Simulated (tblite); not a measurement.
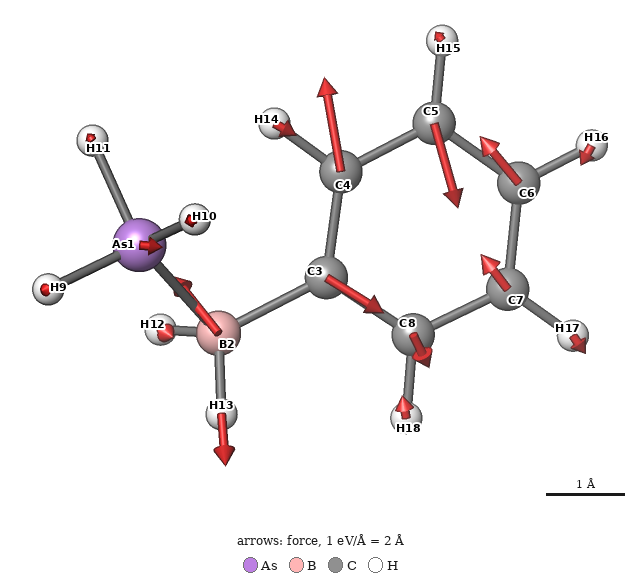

Starting geometry of C₆H₁₀AsB with the computed forces as red arrows. The picture is a ball-and-stick view, seen at a tilt.

Method: GFN2-xTB geometry optimisation, gas phase (tblite 0.8.0). 

> Is this structure relaxed? If not, where do the atoms go?

It isn't relaxed: the largest force vector, on C4, is 0.63 eV/Å. The final displacements have little in common with the starting forces (cosine between the two patterns 0.03). The energy falls by 3.16 kJ/mol in 96 geometry steps. H10 moves most after the best rigid fit: 0.65 Å. Largest moves by element: H 0.65 Å, C 0.35 Å, B 0.33 Å, As 0.17 Å. Some distances before and after: As1–B2 2.136 → 2.109 Å, B2–H13 1.174 → 1.195 Å, B2–C3 1.591 → 1.598 Å, B2–H12 1.202 → 1.195 Å. Among the angles between lasting bonds that change: B2–As1–H10 118.6° → 126.2°, B2–As1–H11 129.4° → 125.4°, B2–As1–H9 119.9° → 116.0°. Among other motions, torsion angles change about B2–C3 by about 30°.
